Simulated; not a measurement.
# BiH3 (model cell, started as ReO3 type): following an unstable mode

Aim: this structure of BiH3 (model cell, started as ReO3 type) is to be tested for unstable modes, and one is followed downhill.

Program: an electronic-structure code. Level of theory: DFT PBEsol, scalar-relativistic, plane waves, PAW. Results are calculated unless marked as measured.

The structure was built from a prototype and need not be the compound's stable phase.

## (1) The starting structure

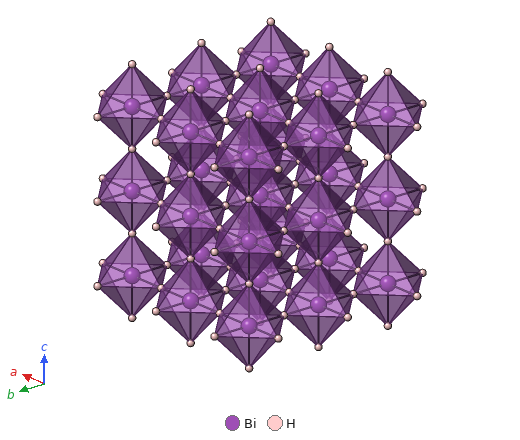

Start, viewed from a free direction; bismuth purple, hydrogen pink. 2×2×2 cells are drawn. Some periodic images of atoms are drawn too.

Structure file:

```cif
data_structure
_symmetry_space_group_name_H-M 'Pm-3m'
_symmetry_Int_Tables_number 221
_cell_length_a 4.1628
_cell_length_b 4.1628
_cell_length_c 4.1628
_cell_angle_alpha 90.000
_cell_angle_beta 90.000
_cell_angle_gamma 90.000
_cell_volume 72.14
loop_
_atom_site_label
_atom_site_type_symbol
_atom_site_symmetry_multiplicity
_atom_site_Wyckoff_symbol
_atom_site_fract_x
_atom_site_fract_y
_atom_site_fract_z
_atom_site_occupancy
Bi1 Bi 1 a 0.00000 0.00000 0.00000 1
H1 H 3 d 0.50000 0.00000 0.00000 1
```

## (2) Response at finite wavevector

The cell comes from relaxations at this level that are not shown. Stability and thermal properties need the whole zone. Linear response on a 4×4×4 q mesh gives force constants as far as a supercell of that size would.

Contents of input.yaml:

```yaml
crystal:
  lattice:
    - [4.1628261251, 0.0, 0.0]
    - [0.0, 4.1628261251, 0.0]
    - [0.0, 0.0, 4.1628261251]
  atoms:
    - { symbol: Bi, position: [0.0, 0.0, 0.0] }
    - { symbol: H, position: [0.5, 0.0, 0.0] }
    - { symbol: H, position: [0.0, 0.5, 0.0] }
    - { symbol: H, position: [0.0, 0.0, 0.5] }
kpoints:
  mp_grid: { grid: [12, 12, 12] }
hamiltonian:
  xc: pbesol
scf:
  occupations: { method: methfessel_paxton, width: 0.2 }
output:
  eigenvalues: true
phonons:
  method: dfpt
  qmesh: [4, 4, 4]
  temperatures: { t_max: 1000, t_step: 50 }
  qpath:
    path:
      - [[0.0, 0.0, 0.0], [0.0, 0.5, 0.0], [0.5, 0.5, 0.0], [0.0, 0.0, 0.0], [0.5, 0.5, 0.5], [0.0, 0.5, 0.0]]
      - [[0.5, 0.5, 0.5], [0.5, 0.5, 0.0]]
    npoints: 10
```

The run is started by

```console
dft run input.yaml --threads 4 --pin off --max-ram 7168MiB --backend cpu --events-out ev --progress --plain --runs-dir out
```

Numbers of over 12 decimals in the logs are rounded to 6 here.

What it wrote:

```text
Engine: dft, aarch64-unknown-linux-gnu
Pseudopotentials: kind: paw
Pseudopotential: Bi, paw, valence charge 15, recommended cutoff 420 eV (normal), Bi.paw
Pseudopotential: H, paw, valence charge 1, recommended cutoff 420 eV (normal), H.paw
Functional definition: PBEsol
  exchange = pbesol_x
  correlation = pbesol_c
Crystal: 4 atoms, lattice volume = 72.138 Å³
Basis set: ecut = 420 eV, 1365 PW (Γ), exchange–correlation on 60×60×60 points (8 copies of the dense FFT grid, shifted against one another)
Bands: 13, of which v1, the nominal top of the filled ones, is band 9 counted from 1 (8 counted from 0)
Symmetry: 48 space group operations
k-points: 84 of 1728
Non-local potential: Bi, projectors of the file, l = 0: 2, l = 1: 2, l = 2: 2, l = 3: 2
Non-local potential: H, projectors of the file, l = 0: 2, l = 1: 1
PAW form: soft (Blöchl's): semilocal exchange-correlation on the pseudo side does not see the compensation charge
PAW frozen core: Bi, regenerated for the run's functional, and the local potential with it (the file was generated under x = pbe(κ = 0.804, μ = 0.219515), c = pbe(β = 0.066725))
PAW one-centre angular grid: Bi, 590 points (default); XC on 64 Gauss nodes
PAW one-centre angular grid: H, 110 points (default); XC on 64 Gauss nodes
Initial density: superposition of atomic densities (neutral atoms: chi_scale 0, normalization atom), corrected by the library's trained network
Initial wavefunctions: pseudopotential atomic-orbital guess
Functional: x = pbesol(κ = 0.804, μ = 0.123457), c = pbesol(β = 0.046)
SCF iter   1: F=—  HF=-12287.038061 eV  |F-HF|=—  |Δ(HF+E_count)|=         —  Δρ=5.40e-3  dr2=1.62e-2  ethr=1.77e-3  ⟨swp⟩=5.4  Hψ=6080  notcnv=0
preconditioner: auto → none  [metal: Δε(μ)=0.054 eV  Ē_g=9.681 eV  σ=0.200 eV  W_gap=0.23  n_scr=18 (ndim 8)  ℏωp=12.4 eV  f_vac=0.180  D(μ)=0.37/eV (n_scr^D=0)  sad-step TF]
SCF iter   2: F=—  HF=-12287.036409 eV  |F-HF|=—  |Δ(HF+E_count)|=   1.65e-3  S|Δr|=    0.00e0  Δρ=2.63e-3  dr2=4.64e-3  ethr=9.00e-5  ⟨swp⟩=1.0  Hψ=1766  notcnv=0
SCF iter   3: F=—  HF=-12287.039638 eV  |F-HF|=—  |Δ(HF+E_count)|=   3.23e-3  S|Δr|=    0.00e0  Δρ=3.31e-4  dr2=1.18e-4  ethr=2.58e-5  ⟨swp⟩=2.0  Hψ=1450  notcnv=0
SCF iter   4: F=—  HF=-12287.040088 eV  |F-HF|=—  |Δ(HF+E_count)|=   4.50e-4  S|Δr|=    0.00e0  Δρ=1.64e-4  dr2=2.32e-5  ethr=6.55e-7  ⟨swp⟩=2.0  Hψ=1871  notcnv=0
SCF iter   5: F=—  HF=-12287.040089 eV  |F-HF|=—  |Δ(HF+E_count)|=   8.21e-7  S|Δr|=    0.00e0  Δρ=1.97e-5  dr2=3.72e-7  ethr=1.29e-7  ⟨swp⟩=2.0  Hψ=1851  notcnv=0
SCF iter   6: F=—  HF=-12287.040084 eV  |F-HF|=—  |Δ(HF+E_count)|=   4.65e-6  S|Δr|=    0.00e0  Δρ=2.11e-6  dr2=4.87e-9  ethr=2.07e-9  ⟨swp⟩=2.1  Hψ=1452  notcnv=0
SCF iter   7: F=—  HF=-12287.040084 eV  |F-HF|=—  |Δ(HF+E_count)|=   1.37e-8  S|Δr|=    0.00e0  Δρ=4.12e-7  dr2=1.01e-10  ethr=2.70e-11  ⟨swp⟩=2.3  Hψ=1944  notcnv=0
SCF iter   8: F=-12287.040084 eV  HF=-12287.040084 eV  |F-HF|=2.36e-11  |Δ(HF+E_count)|=   1.05e-9  S|Δr|=    0.00e0  Δρ=4.70e-8  dr2=2.14e-12  ethr=1.00e-12  ⟨swp⟩=8.5  Hψ=6720  notcnv=0
SCF 1 converged in 8 iterations: F = -12287.040084 eV  dr2 = 2.14e-12
  Residual-converged pass: ⟨swp⟩=1.0  Hψ=1429  notcnv=0  max |occ|·‖R‖ = 7.0e-9 eV (tolerance 1.0e-8 eV)  dr2=2.14e-12  dr2_onsite=2.06e-13  max |Δocc| = 4.6e-10
  greatest PAW one-centre occupation: 0.989 electrons in one spin orbital (limit 2), on the Bi atom at site 0 (counted from 0), in its partial waves of l = 2
Initial density: read from a saved state, or passed on in memory by an earlier SCF of this step, an earlier step, the calling program or the single point that the run made first
iter 1 solved again at ethr=1.92e-7 eV; its pass at ethr=3.10e-3 eV (dr2=3.46e-5 eV) is discarded
SCF iter   1: F=—  HF=-12287.040082 eV  |F-HF|=—  |Δ(HF+E_count)|=         —  Δρ=3.32e-7  dr2=5.57e-11  ethr=1.92e-7  ⟨swp⟩=3.6  Hψ=9613  notcnv=0
eigensolver tolerance schedule: the retry pair's looser diagonalisation over-reported the residual by 620423.02 of it (diagonalisation noise at an unbounded share of the residual, at the tolerance the schedule requests for it); recorded, not acted on — ethr = c·dr2/N_el stays at c = 1.0e-1
preconditioner: auto → none  [metal: Δε(μ)=0.054 eV  Ē_g=9.728 eV  σ=0.200 eV  W_gap=0.23  n_scr=18 (ndim 8)  ℏωp=12.4 eV  f_vac=0.202  D(μ)=0.33/eV (n_scr^D=0)]
SCF iter   2: F=—  HF=-12287.040084 eV  |F-HF|=—  |Δ(HF+E_count)|=   1.92e-6  S|Δr|=    0.00e0  Δρ=2.02e-7  dr2=2.25e-11  ethr=1.00e-12  ⟨swp⟩=4.0  Hψ=3123  notcnv=0
SCF iter   3: F=-12287.040084 eV  HF=-12287.040084 eV  |F-HF|=5.46e-12  |Δ(HF+E_count)|=  8.73e-11  S|Δr|=    0.00e0  Δρ=1.13e-7  dr2=6.03e-12  ethr=1.00e-12  ⟨swp⟩=4.1  Hψ=3385  notcnv=0
SCF 2 converged in 3 iterations: F = -12287.040084 eV  dr2 = 6.03e-12
phonons: the bands overlap, so this run is a metal and interpolates without the dipole-dipole term. If the crystal is really an insulator or semiconductor, its LO-TO splitting is missing
NSCF: frozen V_eff on 84 k-points
WARN: eigensolver did not converge in 18 slots of this pass, the one above among them; of largest residual over every band (k=5): 1 band(s) unlocked (lowest unlocked band 12, counted from 0; max residual 3.70e-3 eV among the unlocked bands, 3.70e-3 eV over every band); of lowest unlocked band (k=5): band 12
NSCF: frozen V_eff on 343 k-points
DFPT response loops at q = (0, 0, 0) (fractional): preconditioner auto → none (partly filled bands, converged f_vac=0.202); β = 0.50; Broyden in place of MSR1
NSCF: frozen V_eff on 1176 k-points
DFPT response loops at q = (0, 0, 0.25) (fractional): mixed as the last ones told, above
NSCF: frozen V_eff on 686 k-points
DFPT response loops at q = (0, 0, -0.5) (fractional): mixed as the last ones told, above
NSCF: frozen V_eff on 2016 k-points
DFPT response loops at q = (0, 0.25, 0.25) (fractional): mixed as the last ones told, above
NSCF: frozen V_eff on 1176 k-points
DFPT response loops at q = (0, 0.25, -0.5) (fractional): mixed as the last ones told, above
NSCF: frozen V_eff on 686 k-points
DFPT response loops at q = (0, -0.5, -0.5) (fractional): mixed as the last ones told, above
NSCF: frozen V_eff on 3456 k-points
DFPT response loops at q = (0.25, 0.25, 0.25) (fractional): mixed as the last ones told, above
NSCF: frozen V_eff on 2016 k-points
DFPT response loops at q = (0.25, 0.25, -0.5) (fractional): mixed as the last ones told, above
NSCF: frozen V_eff on 1176 k-points
DFPT response loops at q = (0.25, -0.5, -0.5) (fractional): mixed as the last ones told, above
NSCF: frozen V_eff on 686 k-points
DFPT response loops at q = (-0.5, -0.5, -0.5) (fractional): mixed as the last ones told, above
SCF converged after 8 iterations
Stability not checked: this state was not tested for a lower state beside it, because cold or Methfessel-Paxton smearing, or corrected tetrahedra, fill the levels in a way that the test cannot read (fill_not_monotonic; see scf.lower_state_search)
Free energy (F): -12287.040084 eV
Harris-Foulkes:  -12287.040084 eV  (|F-HF|=2.36e-11)
Internal energy: -12287.041886 eV  (E = F + TS)
E sigma→0 (E₀):  -12287.040535 eV
Entropy (-TS):   0.001802 eV (0.451 meV/atom)
Fermi energy:    3.561859 eV
--- Per-component energies (eV) ---
  E_band       = -211.635389
  E_kinetic    = 339.764250
  E_local      = -2083.217538  (includes V_loc(G=0)·N_el)
  E_nonlocal   = 567.205000
  E_hartree    = 715.166186
  E_xc         = -175.103444
  E_vxc        = -176.398888  (∫ρ·V_xc dr)
  E_paw        = -10511.110997  (= ΣΔE_a)
  E_vpaw       = -289.316915  (= ΣTr[D̂ρ^β])
  E_aug_tail   = -0.003730  (compensation charges beyond the density's cutoff)
  E_ewald      = -1139.831365
  E_core_change = 0.089752  (= ΣΔE_core)
  E_smearing   = 0.001802  (= −TS)
  E_closure    = 0.000000  (closes the sum)
  Σ components = -12287.040084   (vs F -12287.040084, Δ=0.00e0)
--- Band table (eV; the first three rows and the last of 84) ---
  k-point 0: bands = [... 5 lower, -8.9656, 1.7273, 1.7273, 3.4749, 3.4749, 3.4749, 4.8138, 10.9216]
  k-point 1: bands = [... 5 lower, -8.9312, 1.1335, 1.7374, 3.5047, 3.5047, 3.6035, 5.4294, 10.6883]
  k-point 2: bands = [... 5 lower, -8.8328, 0.0904, 1.7654, 3.5883, 3.5883, 3.7543, 6.7454, 10.1607]
  k-point 83: bands = [... 5 lower, -6.8535, -1.8865, -1.8865, -1.8865, 7.4214, 7.4214, 7.4214, 9.8784]
--- Phonons (Γ-DFPT): 3 representative perturbations + reference (Σ response iterations 9) ---
  ASR residual: 7.873e-5 → 0.000e0 eV/Å²; symmetrization residual: 3.376e-7 eV/Å²
  ASR residual per site (eV/Å²): 7.87e-5 1.01e-5 1.01e-5 1.01e-5
  Γ frequencies (cm⁻¹): -1283.96 -1283.96 -1283.96 0.00 0.00 0.00 455.11 455.11 455.11 476.45 476.45 476.45
--- Phonons (arbitrary-q DFPT): 10 irreducible q on the 4×4×4 mesh ---
  q = [0.0000, 0.0000, 0.0000] (star 1, of the zone-centre solve; hermiticity 1.11e-7, symmetrization 5.78e-13): -1283.96 -1283.96 -1283.96 -0.00 -0.00 0.00 455.11 455.11 455.11 476.45 476.45 476.45
  q = [0.0000, 0.0000, 0.2500] (star 6, 7 solved perturbations in 3612 linear systems a pass and spin channel, the states on 588 of 1728 k-point pairs; hermiticity 1.27e-7, symmetrization 2.52e-13): -1310.12 -1310.12 17.91 17.91 73.28 459.35 459.35 459.35 461.87 473.61 473.61 1235.53
  q = [0.0000, 0.0000, -0.5000] (star 3, 7 solved perturbations in 2107 linear systems a pass and spin channel, the states on 343 of 1728 k-point pairs; hermiticity 1.25e-7, symmetrization 4.18e-13): -1347.50 -1347.50 29.84 29.84 103.44 449.18 455.24 455.24 458.26 466.54 466.54 1414.69
  q = [0.0000, 0.2500, 0.2500] (star 12, 7 solved perturbations in 6132 linear systems a pass and spin channel, the states on 1008 of 1728 k-point pairs; hermiticity 1.20e-7, symmetrization 8.37e-14): -1315.94 25.35 72.80 80.56 348.99 450.40 462.22 468.35 471.00 559.18 1206.73 1276.92
  q = [0.0000, 0.2500, -0.5000] (star 12, 12 solved perturbations on 588 of 1728 k-point pairs; hermiticity 9.22e-8, symmetrization 8.20e-14): -1344.17 34.85 83.34 104.51 289.48 443.65 447.65 452.89 470.56 602.96 1234.78 1422.22
  q = [0.0000, -0.5000, -0.5000] (star 3, 7 solved perturbations in 2107 linear systems a pass and spin channel, the states on 343 of 1728 k-point pairs; hermiticity 5.15e-8, symmetrization 6.82e-14): -1376.93 41.90 112.93 112.93 200.11 430.34 430.34 450.74 450.74 668.13 1373.18 1453.82
  q = [0.2500, 0.2500, 0.2500] (star 8, 3 solved perturbations in 3600 linear systems a pass and spin channel, the states on 1728 of 1728 k-point pairs; hermiticity 1.26e-7, symmetrization 2.50e-12): 75.66 75.66 86.35 344.04 348.08 348.08 551.59 551.59 562.79 1163.93 1283.37 1283.37
  q = [0.2500, 0.2500, -0.5000] (star 12, 7 solved perturbations in 6132 linear systems a pass and spin channel, the states on 1008 of 1728 k-point pairs; hermiticity 8.74e-8, symmetrization 4.81e-13): 81.99 88.11 105.73 283.66 288.97 342.78 551.30 595.56 603.65 1183.70 1287.36 1431.87
  q = [0.2500, -0.5000, -0.5000] (star 6, 7 solved perturbations in 3612 linear systems a pass and spin channel, the states on 588 of 1728 k-point pairs; hermiticity 9.84e-8, symmetrization 3.18e-13): 89.94 113.49 113.49 197.73 282.13 282.13 595.98 595.98 665.79 1214.05 1396.56 1461.75
  q = [-0.5000, -0.5000, -0.5000] (star 1, 3 solved perturbations in 735 linear systems a pass and spin channel, the states on 343 of 1728 k-point pairs; hermiticity 1.73e-13, symmetrization 2.20e-12): 120.27 120.27 120.27 195.67 195.67 195.67 663.51 663.51 663.51 1310.73 1464.29 1464.29
  sum rule: each row above includes the acoustic sum rule's correction from the zone centre's row sums; it moved no ω² by more than (1.65 cm⁻¹)²
  mesh force constants: q→R imaginary residual 2.52e-48; ASR residual 7.873e-5 → 0.000e0 eV/Å²; symmetrization residual 5.329e-15 eV/Å²
  interpolated dispersion: 62 rows × 12 modes
  density of states and harmonic sums: on the 16×16×16 q-mesh, interpolated from the force constants of a 4×4×4 supercell (no non-analytic term)
  largest difference from the sums on the solved wave vectors: F 1.64e-2 eV, S 1.29e-5 and C_V 8.15e-6 eV/K
  zero-point energy: 0.346455 eV/cell   skipped modes (ω ≤ 0): 168, of them read as no rigid motion or as one in doubt: 165 (9.375e-1 modes/cell left out, lowest -1376.93 cm⁻¹)   left out of the sums: 7.82e-2 of the cell's modes: C_V's classical limit lies that fraction below 3 k_B per atom; for a crystal, a wire or a layer, F and S can be off by more, and a phonons.interpolated_qmesh denser along its periods is the remedy for the sampling
```

Elapsed: 11 min, on 4 threads of Arm Neoverse V2, shared host; peak memory 3.6 GiB; 43 min of CPU time.

In the SCF lines HF is the Harris–Foulkes energy and dr2 the Hartree energy of the density residual, in eV; the loop may stop once dr2 is under the threshold and the program's other checks hold. Hψ counts applications of the Hamiltonian.

This step gave:

```
volume per atom                                         : 18.03 Å³
gap on the k-mesh                                       : 0 eV
sum-rule residual before enforcement                    : 7.87e-5 eV/Å²
lowest frequency on the path                            : -1377 cm⁻¹
point group                                             : m-3m
highest frequency on the path or at a solved wavevector : 1522 cm⁻¹
highest optical mode at the zone centre (no LO-TO term) : 476.4 cm⁻¹
lowest optical zone-centre mode                         : -1284 cm⁻¹
lowest mode on the q mesh (acoustic modes at Γ apart)   : -1377 cm⁻¹
```

Frequencies (cm⁻¹) solved at each irreducible wavevector; negative means imaginary. Frequencies by wavevector, by row:

| q in reciprocal lattice units | star | mode 1 | mode 2 | mode 3 | mode 4 | mode 10 | mode 11 | mode 12 |
| --- | --- | --- | --- | --- | --- | --- | --- | --- |
| 0 0 0 | 1 | -1284 | -1284 | -1284 | 0 | 476.4 | 476.4 | 476.4 |
| 0 0 0.25 | 6 | -1310 | -1310 | 17.9 | 17.9 | 473.6 | 473.6 | 1236 |
| 0 0 -0.5 | 3 | -1348 | -1348 | 29.8 | 29.8 | 466.5 | 466.5 | 1415 |
| 0 0.25 0.25 | 12 | -1316 | 25.4 | 72.8 | 80.6 | 559.2 | 1207 | 1277 |
| 0 0.25 -0.5 | 12 | -1344 | 34.9 | 83.3 | 104.5 | 603 | 1235 | 1422 |
| 0 -0.5 -0.5 | 3 | -1377 | 41.9 | 112.9 | 112.9 | 668.1 | 1373 | 1454 |
| 0.25 0.25 0.25 | 8 | 75.7 | 75.7 | 86.3 | 344 | 1164 | 1283 | 1283 |
| 0.25 0.25 -0.5 | 12 | 82 | 88.1 | 105.7 | 283.7 | 1184 | 1287 | 1432 |
| 0.25 -0.5 -0.5 | 6 | 89.9 | 113.5 | 113.5 | 197.7 | 1214 | 1397 | 1462 |
| -0.5 -0.5 -0.5 | 1 | 120.3 | 120.3 | 120.3 | 195.7 | 1311 | 1464 | 1464 |

Interpolated from a 4×4×4 q mesh. Phonon branches along the path, in cm⁻¹:

| point | branch 1 | branch 2 | branch 3 | branch 4 | branch 9 | branch 10 | branch 11 | branch 12 |
| --- | --- | --- | --- | --- | --- | --- | --- | --- |
| Γ | -1284 | -1284 | -1284 | 0 | 455 | 476 | 476 | 476 |
| X | -1348 | -1348 | 30 | 30 | 458 | 466 | 466 | 1415 |
| M | -1377 | 42 | 113 | 113 | 451 | 668 | 1373 | 1454 |
| Γ | -1284 | -1284 | -1284 | 0 | 455 | 476 | 476 | 476 |
| R | 120 | 120 | 120 | 196 | 664 | 1311 | 1464 | 1464 |
| X | -1348 | -1348 | 30 | 30 | 458 | 466 | 466 | 1415 |
| jump to R | 120 | 120 | 120 | 196 | 664 | 1311 | 1464 | 1464 |
| M | -1377 | 42 | 113 | 113 | 451 | 668 | 1373 | 1454 |

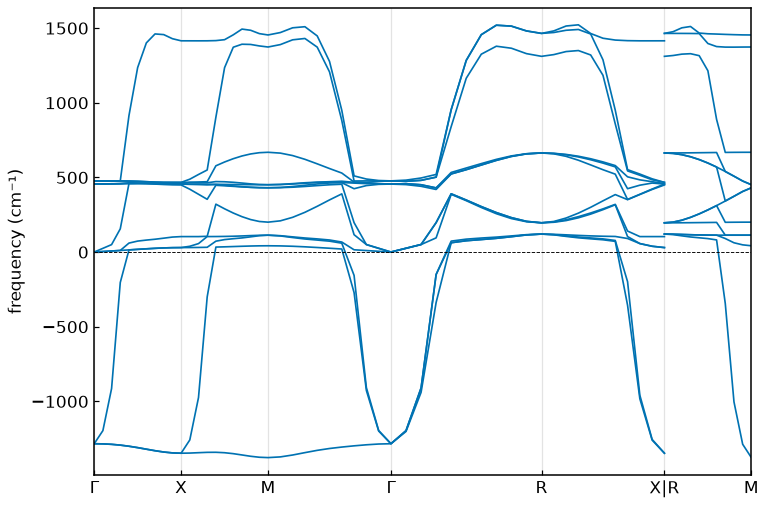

Phonon branches along the path.

Symmetry leaves 10 wavevectors to solve. The lowest mode among them, the acoustic zeros apart, lies at q = (0, -0.5, -0.5) and is imaginary, 1376.9i cm⁻¹, so the energy falls along it.

## (3) The mode frozen in, largest atomic shift 0 Å

The mode followed lies at q = (0, 0, -0.5) with frequency 1347.5i cm⁻¹ and is 2-fold degenerate, one of the unstable modes though not the softest. At small amplitude the distorted cell has space group no. 11 by a symmetry search on the positions. The undistorted cell that holds it gives the zero of energy on the same k mesh.

System of this step: BiH3 (model cell, started as ReO3 type). The structure is cubic, space group Pm-3m (No. 221). The conventional cell has a = 4.163 Å, b = 4.163 Å, c = 4.163 Å, α = 90.00°, β = 90.00°, γ = 90.00°. Bi has 6 H at 2.08 Å nearest. Nearest to H lie 2 Bi at 2.08 Å. Nearest to H lie 2 Bi at 2.08 Å. Farther neighbours are not listed.

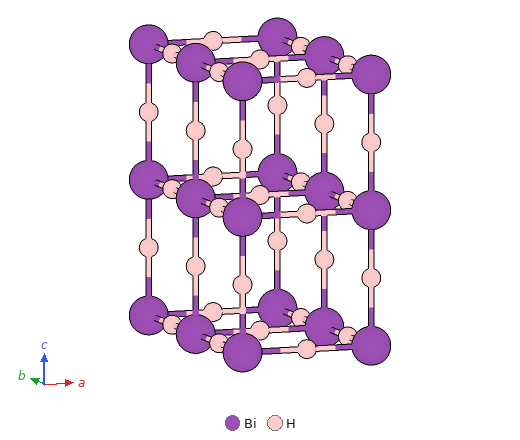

The cell of this step (bismuth purple, hydrogen pink). 1×2×1 cells are drawn. Some periodic images of atoms are drawn too.

Contents of input.yaml:

```yaml
crystal:
  lattice:
    - [4.1628261251, 0.0, 0.0]
    - [0.0, 4.1628261251, 0.0]
    - [0.0, 0.0, 8.3256522502]
  atoms:
    - { symbol: Bi, position: [0.0, 0.0, 0.0] }
    - { symbol: Bi, position: [0.0, 0.0, 0.5] }
    - { symbol: H, position: [0.5, 0.0, 0.0] }
    - { symbol: H, position: [0.5, 0.0, 0.5] }
    - { symbol: H, position: [0.0, 0.5, 0.5] }
    - { symbol: H, position: [0.0, 0.5, 0.0] }
    - { symbol: H, position: [0.0, 0.0, 0.25] }
    - { symbol: H, position: [0.0, 0.0, 0.75] }
kpoints:
  mp_grid: { grid: [8, 8, 4] }
hamiltonian:
  xc: pbesol
scf:
  occupations: { method: methfessel_paxton, width: 0.2 }
output:
  forces: true
  stress: true
  eigenvalues: true
```

What it wrote:

```text
[...]
Crystal: 8 atoms, lattice volume = 144.276 Å³
Basis set: ecut = 420 eV, 2787 PW (Γ), exchange–correlation on 60×60×120 points (8 copies of the dense FFT grid, shifted against one another)
Bands: 26, of which v1, the nominal top of the filled ones, is band 18 counted from 1 (17 counted from 0)
Symmetry: 32 space group operations
[...]
k-points: 45 of 256
[...]
k-point 0: bands = [... 14 lower, 1.7419, 1.9017, 3.4675, 3.4675, 3.4675, 3.9672, 3.9672, 4.2861, ... 4 higher]
  k-point 1: bands = [... 14 lower, 1.7643, 1.8773, 3.5331, 3.5331, 3.6821, 3.8851, 3.8851, 4.1664, ... 4 higher]
  k-point 2: bands = [... 14 lower, 1.8197, 1.8197, 3.7009, 3.7009, 3.7009, 3.7009, 3.9187, 3.9187, ... 4 higher]
  k-point 44: bands = [... 14 lower, -2.0086, -2.0086, -0.1559, -0.1559, 6.7308, 6.7308, 8.3369, 8.3369, ... 4 higher]
[key lines of the parts left out:]
SCF converged after 6 iterations
Free energy (F): -24573.955467 eV
Fermi energy:    3.608710 eV
P = ⅓ Tr σ = 0.1089 GPa (1.089 kbar)
```

Elapsed: 2.7 s, on 4 threads; peak memory 0.48 GiB; 10 s of CPU time.

This step gave:

```yaml
pressure: 0.1089 GPa
energy_from_the_undistorted_cell: 0 meV/atom
```

The run ends at a pressure of 0.11 GPa.

(Part 1 of 3 ends here.)

[Logs are printed without paths, hosts, clocks, repeated set-up lines and the standing remarks that a program may print on its own settings, such as how far it seeks lower states.]

[Hosts, paths, dates, database ids (printed as entryN), source tags and the programs' standing remarks are cut or masked in the printed files.]
